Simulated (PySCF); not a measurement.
# NMR shielding calculation, with input and output: C4H8F2

C4H8F2 (2,2-difluorobutane), computed with GIAO KT2/aug-cc-pVDZ NMR shielding, non-relativistic, IEF-PCM tetrahydrofuran (PySCF 2.14.0).

The geometry comes from this level: GFN2-xTB. It belongs to a series of runs on one base structure; here: solvent tetrahydrofuran; KT2/aug-cc-pVDZ; guess sap; aux def2-universal-jkfit. Figures and captions count atoms from 1; the log counts them from 0 in places.

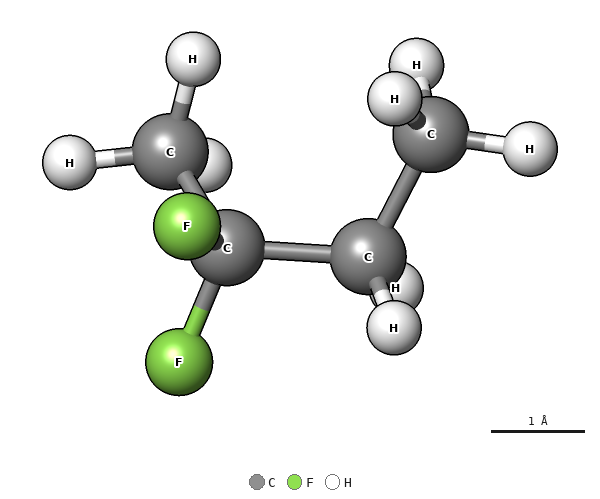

Fig. 1: The structure as given in the input (ball-and-stick view, seen at a tilt).

## Input
```
{"job": {"kind": "nmr", "xc": "KT2", "basis": "aug-cc-pVDZ", "solvent": "tetrahydrofuran", "pop": false, "scf": {"guess": "sap", "aux": "def2-universal-jkfit"}}, "charge": 0, "multiplicity": 1}
C     -1.528150    -0.228594     0.564530
C     -0.615321    -0.581596    -0.602929
C      0.609138     0.325063    -0.691659
C      1.505839     0.355487     0.532289
F      1.352124    -0.057268    -1.780236
F      0.210439     1.600922    -0.989913
H     -2.445587    -0.806997     0.499815
H     -1.052848    -0.449207     1.516636
H     -1.785382     0.827409     0.535654
H     -0.263337    -1.611488    -0.524976
H     -1.160589    -0.477852    -1.543628
H      0.984211     0.831698     1.356541
H      1.788165    -0.656888     0.805887
H      2.400620     0.928837     0.299823
```

The first line tells a small driver script what to run in PySCF; the rest is the geometry in Å.

Machine: 1 CPU thread, shared host.

Run as:
```bash
OMP_NUM_THREADS=1 python <driver script> task.json out
```

## Log
```
final grid: 111016 points
cycle   1  E = -346.1167912956  dE =  1.264e+01  |g| = 5.696e+00  |ddm| = 2.793e+02
cycle   2  E = -309.7966796542  dE =  3.632e+01  |g| = 1.217e+01  |ddm| = 2.790e+02
cycle   3  E = -359.3064374543  dE = -4.951e+01  |g| = 3.374e+00  |ddm| = 6.029e+01
cycle   4  E = -360.8949654293  dE = -1.589e+00  |g| = 2.724e+00  |ddm| = 9.880e+00
cycle   5  E = -361.9866493459  dE = -1.092e+00  |g| = 1.044e+00  |ddm| = 3.809e+00
cycle   6  E = -362.2618175825  dE = -2.752e-01  |g| = 3.735e-01  |ddm| = 2.625e+00
cycle   7  E = -362.2770650800  dE = -1.525e-02  |g| = 2.266e-01  |ddm| = 8.392e-01
cycle   8  E = -362.2862638852  dE = -9.199e-03  |g| = 6.433e-02  |ddm| = 3.723e-01
cycle   9  E = -362.2870061345  dE = -7.422e-04  |g| = 2.509e-02  |ddm| = 1.313e-01
cycle  10  E = -362.2871352217  dE = -1.291e-04  |g| = 2.976e-03  |ddm| = 5.368e-02
cycle  11  E = -362.2871374571  dE = -2.235e-06  |g| = 7.304e-04  |ddm| = 7.944e-03
cycle  12  E = -362.2871375713  dE = -1.142e-07  |g| = 3.167e-04  |ddm| = 2.051e-03
cycle  13  E = -362.2871375962  dE = -2.499e-08  |g| = 2.767e-05  |ddm| = 6.826e-04
cycle  14  E = -362.2871375964  dE = -1.766e-10  |g| = 4.559e-06  |ddm| = 8.414e-05
converged SCF energy = -362.2871375964

GIAO shielding tensors (ppm)
atom      isotropic    diamagn.    paramagn.     s11        s22        s33       span
  0 C      186.250     189.581      -3.331    177.741    183.927    197.081     19.340
  1 C      160.424     207.979     -47.556    145.924    155.000    180.348     34.425
  2 C       68.059     206.506    -138.447     54.731     65.798     83.648     28.917
  3 C      175.292     213.543     -38.251    160.064    168.501    197.312     37.248
  4 F      274.729     480.579    -205.849    177.914    309.052    337.222    159.309
  5 F      289.951     474.914    -184.963    197.336    321.598    350.920    153.585
  6 H       30.497      28.305       2.192     26.047     27.953     37.492     11.445
  7 H       30.773      25.013       5.759     26.588     29.766     35.964      9.376
  8 H       30.687      24.069       6.618     26.589     29.701     35.770      9.182
  9 H       29.618      27.183       2.435     26.015     28.824     34.014      7.999
 10 H       29.571      25.036       4.535     25.476     29.284     33.953      8.477
 11 H       29.954      26.760       3.194     26.024     29.654     34.184      8.160
 12 H       30.258      27.318       2.941     26.661     28.432     35.682      9.021
 13 H       30.099      26.596       3.503     26.965     28.172     35.159      8.194
```

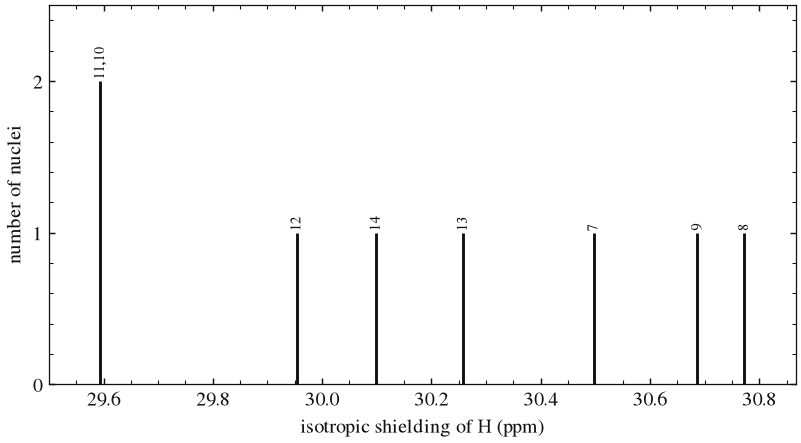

Fig. 2: Isotropic shieldings of the hydrogen nuclei in this fixed geometry, labelled by atom number; shielding grows to the right, so chemical shift grows to the left. The least shielded is H11 (29.6 ppm), the most shielded H8 (30.8 ppm).

## Summary

- outcome: converged
- total energy: −362.287138 hartree
- HOMO: −7.63 eV
- LUMO: −0.31 eV
- dipole moment: 2.93 D
- isotropic shielding, C: 68.1 to 186.2 ppm
- isotropic shielding, F: 274.7 to 290.0 ppm
- isotropic shielding, H: 29.6 to 30.8 ppm
- wall time: 50 s
- peak memory: 0.82 GiB

## Remarks

Settings chosen away from the usual ones: solvent tetrahydrofuran; KT2/aug-cc-pVDZ; guess sap; aux def2-universal-jkfit.

Hardware used: one thread of Arm Neoverse N1. The machine was shared with other jobs.
